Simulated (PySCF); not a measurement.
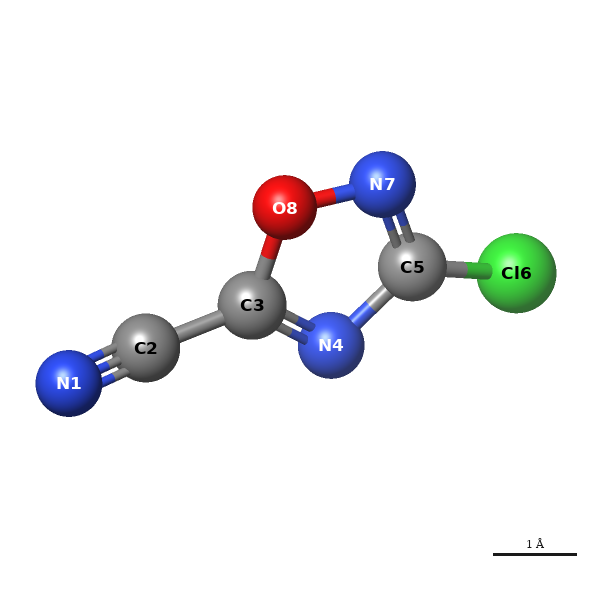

Orthographic view with a scale bar. Geometry: a frame of a GFN2-xTB molecular-dynamics simulation, not a minimum.

Write Cartesian coordinates in Å in the frame of the picture: x to the right, y up, z towards the viewer, origin at the mean of the atomic positions.

```xyz
8
C3ClN3O
N   -2.79  -1.14   1.06
C   -1.86  -0.71   0.51
C   -0.57  -0.19   0.19
N    0.39  -0.68  -0.64
C    1.37   0.27  -0.52
Cl   2.63   0.19  -1.64
N    1.01   1.27   0.33
O   -0.18   0.99   0.71
```

Cost: the PBE0/pcSseg-1 NMR shielding run behind this (8 atoms in its input) took 30 s (wall time) on one thread (processor not recorded).
